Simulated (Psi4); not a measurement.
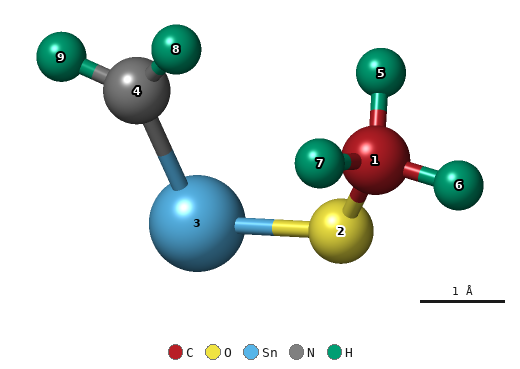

*The structure (ball-and-stick view, seen at a tilt; atoms are numbered from 1 in the order of the input). Sticks mark near contacts.*

Single-point calculation, with input and output: CH$_{5}$NOSn

System: CH$_{5}$NOSn.
Method: wB97X-D/def2-SVPD, RKS, core potentials def2 (Psi4 1.11).

The geometry comes from this level: PBE0-D4/def2-TZVP.

## The input (input.dat)
```
memory 1600 mb

molecule {
  0 1
  C      0.312100     1.250800    -0.463800
  O      1.272700     0.692500     0.383500
  Sn     1.184200    -1.094900     1.240500
  N     -0.602900    -1.616900     0.458400
  H      0.158200     0.654300    -1.374600
  H      0.643900     2.247000    -0.776000
  H     -0.664300     1.367900     0.028000
  H     -1.162300    -1.047400    -0.158300
  H     -1.053000    -2.499600     0.645100
  symmetry c1
}

set globals {
  basis    def2-SVPD
  scf_type df
  guess    sadno
}

energy_value, wavefunction = energy("wb97x-d", return_wfn=True)
```

Hardware: 1 thread of Intel Xeon (Sapphire Rapids), 16 GiB of memory available, shared host.

Run as:
```bash
psi4 -n 1 input.dat output.dat
```

## Output
```
Psi4 1.11 release

   => Loading Basis Set <=

    Name: DEF2-SVPD
    Role: ORBITAL
    Keyword: BASIS

    !!!  WARNING: ECP capability is in beta. Please check occupations closely.  !!!

   => WB97X-D: Empirical Dispersion <=

    Chai and Head-Gordon Dispersion Correction

        s6 =       1.000000

         ---------------------------------------------------------
                                   SCF
                              RKS Reference
                        1 Threads,   1525 MiB Core
         ---------------------------------------------------------

  ==> Geometry <==

    Molecular point group: c1
    Full point group: C1

    Geometry (in Angstrom), charge = 0, multiplicity = 1:

       Center              X                  Y                   Z               Mass
    ------------   -----------------  -----------------  -----------------  -----------------
         C           -0.619699107945     2.012205789847    -1.386755383107    12.000000000000
         O            0.340900892055     1.453905789847    -0.539455383107    15.994914619570
         SN           0.252400892055    -0.333494210153     0.317544616893   119.902201630000
         N           -1.534699107945    -0.855494210153    -0.464555383107    14.003074004430
         H           -0.773599107945     1.415705789847    -2.297555383107     1.007825032230
         H           -0.287899107945     3.008405789847    -1.698955383107     1.007825032230
         H           -1.596099107945     2.129305789847    -0.894955383107     1.007825032230
         H           -2.094099107945    -0.285994210153    -1.081255383107     1.007825032230
         H           -1.984799107945    -1.738194210153    -0.277855383107     1.007825032230

  Running in c1 symmetry.

  Rotational constants: A =      0.23215  B =      0.10176  C =      0.07170 [cm^-1]
  Rotational constants: A =   6959.66938  B =   3050.67721  C =   2149.64398 [MHz]
  Nuclear repulsion =  196.137045423832916

  Charge       = 0
  Multiplicity = 1
  Electrons    = 48
  Nalpha       = 24
  Nbeta        = 24

  ==> Algorithm <==

  SCF Algorithm Type is DF.
  DIIS enabled.
  MOM disabled.
  Fractional occupation disabled.
  Guess Type is SADNO.
  Energy threshold   = 1.00e-06
  Density threshold  = 1.00e-06
  Integral threshold = 1.00e-12

  ==> Primary Basis <==

  Basis Set: DEF2-SVPD
    Blend: DEF2-SVPD
    Number of shells: 57
    Number of basis functions: 135
    Number of Cartesian functions: 144
    Spherical Harmonics?: true
    Max angular momentum: 2

  Core potential: DEF2-SVPD
    Number of shells: 4
    Number of ECP primitives: 18
    Number of ECP core electrons: 28
    Max angular momentum: 3

  ==> DFT Potential <==

   => LibXC <=

    Version 7.1.2

   => Composite Functional: WB97X-D <=

    wB97X-D Hyb-GGA Exchange-Correlation Functional

    Deriv               =              1
    GGA                 =           TRUE
    Meta                =          FALSE

    Exchange Hybrid     =           TRUE
    MP2 Hybrid          =          FALSE

   => Exchange-Correlation Functionals <=

    1.0000   wB97X-D range-separated functional

   => Exact (HF) Exchange <=

    0.7780            HF,LR [omega = 0.2000]
    0.2220               HF

   => LibXC Density Thresholds  <==

    XC_HYB_GGA_XC_WB97X_D:  1.00E-14

   => Molecular Quadrature <=

    Radial Scheme          =       TREUTLER
    Pruning Scheme         =           NONE
    Nuclear Scheme         =       TREUTLER

    Blocking Scheme        =         OCTREE
    BS radius alpha        =              1
    Pruning alpha          =              1
    Radial Points          =             75
    Spherical Points       =            302
    Total Points           =         194477
    Total Blocks           =           1508
    Max Points             =            256
    Max Functions          =            134
    Weights Tolerance      =       1.00E-15

   => Loading Basis Set <=

    Name: (DEF2-SVPD AUX)
    Role: JKFIT
    Keyword: DF_BASIS_SCF

  ==> Integral Setup <==

  DFHelper Memory: AOs need 0.225 GiB; user supplied 0.462 GiB.
  SCF_SUBTYPE=INCORE selected. In-core MEM_DF algorithm will be used.
  Using in-core AOs.

  ==> MemDFJK: Density-Fitted J/K Matrices <==

    J tasked:                   Yes
    K tasked:                   Yes
    wK tasked:                  Yes
    Omega:                2.000E-01
    Memory [MiB]:               473
    Algorithm:                 Core
    Schwarz Cutoff:           1E-12
    Mask sparsity (%):       0.4060
    Fitting Condition:        1E-10

   => Auxiliary Basis Set <=

  Basis Set: (DEF2-SVPD AUX)
    Blend: DEF2-UNIVERSAL-JKFIT
    Number of shells: 151
    Number of basis functions: 537
    Number of Cartesian functions: 684
    Spherical Harmonics?: true
    Max angular momentum: 5

  Cached 100.0% of DFT collocation blocks in 0.655 [GiB].

  Minimum eigenvalue in the overlap matrix is 2.1425472306E-04.
  Reciprocal condition number of the overlap matrix is 2.4015857121E-05.
    Using symmetric orthogonalization.

  ==> Pre-Iterations <==

   -------------------------------------------------------
    Irrep   Nso     Nmo     Nalpha   Nbeta   Ndocc  Nsocc
   -------------------------------------------------------
     A        135     135      24      24      24       0
   -------------------------------------------------------
    Total     135     135      24      24      24       0
   -------------------------------------------------------

  ==> Iterations <==

                           Total Energy        Delta E     RMS |[F,P]|

   @DF-RKS iter   1:  -383.38642408364120   -3.83386e+02   1.29275e-02 DIIS/ADIIS
   @DF-RKS iter   2:  -384.27386876723403   -8.87445e-01   1.10861e-02 DIIS/ADIIS
   @DF-RKS iter   3:  -384.99263045058416   -7.18762e-01   6.79093e-03 DIIS/ADIIS
   @DF-RKS iter   4:  -385.31187078276668   -3.19240e-01   9.74019e-04 DIIS/ADIIS
   @DF-RKS iter   5:  -385.31988632246401   -8.01554e-03   3.06372e-04 DIIS/ADIIS
   @DF-RKS iter   6:  -385.32076624503242   -8.79923e-04   1.29028e-04 DIIS/ADIIS
   @DF-RKS iter   7:  -385.32096880424314   -2.02559e-04   5.82008e-05 DIIS
   @DF-RKS iter   8:  -385.32102792830051   -5.91241e-05   1.06159e-05 DIIS
   @DF-RKS iter   9:  -385.32103399251110   -6.06421e-06   3.51209e-06 DIIS
   @DF-RKS iter  10:  -385.32103431418398   -3.21673e-07   1.25238e-06 DIIS
   @DF-RKS iter  11:  -385.32103434410897   -2.99250e-08   3.08672e-07 DIIS
  Energy and wave function converged.

  ==> Post-Iterations <==

   Electrons on quadrature grid:
      Ntotal   =   47.9999547645 ; deviation = -4.524e-05

    Orbital Energies [Eh]
    ---------------------

    Doubly Occupied:

       1A    -19.234846     2A    -14.427274     3A    -10.330440
       4A     -5.204000     5A     -3.545238     6A     -3.540182
       7A     -3.535258     8A     -1.127168     9A     -1.114850
      10A     -1.111263    11A     -1.107049    12A     -1.103189
      13A     -1.045533    14A     -0.910991    15A     -0.744801
      16A     -0.586427    17A     -0.566099    18A     -0.518940
      19A     -0.507766    20A     -0.498088    21A     -0.364832
      22A     -0.357964    23A     -0.338502    24A     -0.333962

    Virtual:

      25A      0.000997    26A      0.055714    27A      0.075957
      28A      0.084624    29A      0.114045    30A      0.139537
      31A      0.148438    32A      0.154562    33A      0.172495
      34A      0.183616    35A      0.190849    36A      0.191450
      37A      0.206689    38A      0.220481    39A      0.230352
      40A      0.235941    41A      0.250105    42A      0.265064
      43A      0.280230    44A      0.309489    45A      0.310036
      46A      0.328668    47A      0.350846    48A      0.359010
      49A      0.365460    50A      0.369246    51A      0.382942
      52A      0.405706    53A      0.410577    54A      0.422592
      55A      0.429079    56A      0.432680    57A      0.444732
      58A      0.460837    59A      0.470550    60A      0.479804
      61A      0.497831    62A      0.507848    63A      0.510720
      64A      0.526987    65A      0.538710    66A      0.548467
      67A      0.565285    68A      0.566223    69A      0.597772
      70A      0.614616    71A      0.629536    72A      0.637833
      73A      0.647547    74A      0.656980    75A      0.692777
      76A      0.714034    77A      0.720435    78A      0.763573
      79A      0.775562    80A      0.824091    81A      0.847490
      82A      0.879221    83A      0.933258    84A      0.949643
      85A      1.000562    86A      1.023592    87A      1.072144
      88A      1.097240    89A      1.100399    90A      1.147762
      91A      1.161851    92A      1.208379    93A      1.255479
      94A      1.338388    95A      1.429820    96A      1.595735
      97A      1.599322    98A      1.638902    99A      1.659639
     100A      1.726057   101A      1.761416   102A      1.786140
     103A      1.787679   104A      1.833672   105A      1.886486
     106A      1.949538   107A      1.983663   108A      2.032143
     109A      2.057309   110A      2.088350   111A      2.115670
     112A      2.118879   113A      2.165244   114A      2.296976
     115A      2.418529   116A      2.455690   117A      2.547052
     118A      2.583337   119A      2.616386   120A      2.752370
     121A      2.854557   122A      2.883026   123A      2.971938
     124A      3.042544   125A      3.126379   126A      3.180040
     127A      3.226789   128A      3.238016   129A      3.354744
     130A      3.595868   131A      3.612403   132A     15.041994
     133A     15.974564   134A     16.585076   135A     53.154489

    Final Occupation by Irrep:
              A
    DOCC [    24 ]
    NA   [    24 ]
    NB   [    24 ]

  @DF-RKS Final Energy:  -385.32103434410897

   => Energetics <=

    Nuclear Repulsion Energy =            196.1370454238329160
    One-Electron Energy =                -999.7109930781591629
    Two-Electron Energy =                 446.4479927419880028
    DFT Exchange-Correlation Energy =     -28.1916034567705154
    Empirical Dispersion Energy =          -0.0034759750001807
    VV10 Nonlocal Energy =                  0.0000000000000000
    Total Energy =                       -385.3210343441089663

Computation Completed

Properties will be evaluated at   0.000000,   0.000000,   0.000000 [a0]

Properties computed using the SCF density matrix

 Multipole Moments:

 ------------------------------------------------------------------------------------
     Multipole            Electronic (a.u.)      Nuclear  (a.u.)        Total (a.u.)
 ------------------------------------------------------------------------------------

 L = 1.  Multiply by 2.5417464519 to convert [e a0] to [Debye]
 Dipole X            :         23.9089457          -24.4106453           -0.5016996
 Dipole Y            :        -28.7289836           28.1727512           -0.5562324
 Dipole Z            :         28.6242473          -28.6343744           -0.0101272
 Magnitude           :                                                    0.7491325

 ------------------------------------------------------------------------------------

	total time  =         11 seconds =       0.18 minutes

    Psi4 run time: 0:00:10.96
```

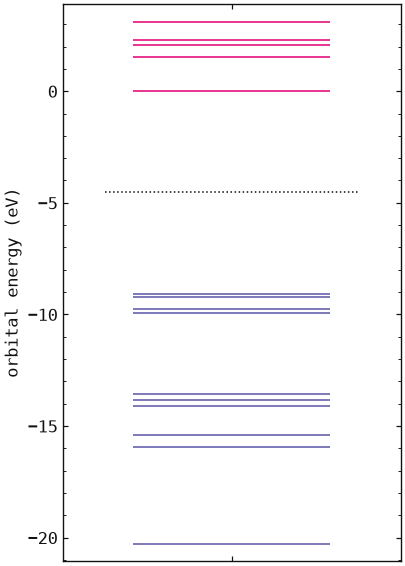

*Orbital energies near the frontier; the dotted line parts filled from empty levels, and levels within 0.02 eV of each other stand side by side.*

Highest filled −9.09 eV, lowest empty 0.03 eV, 9.12 eV apart.

## Summary

- outcome: converged
- total energy: −385.321034 hartree
- dispersion energy: −0.003476 hartree
- basis functions: 135
- HOMO: −9.09 eV
- LUMO: 0.03 eV
- dipole moment: 1.90 D
- wall time: 12 s
- peak memory: 1.1 GiB
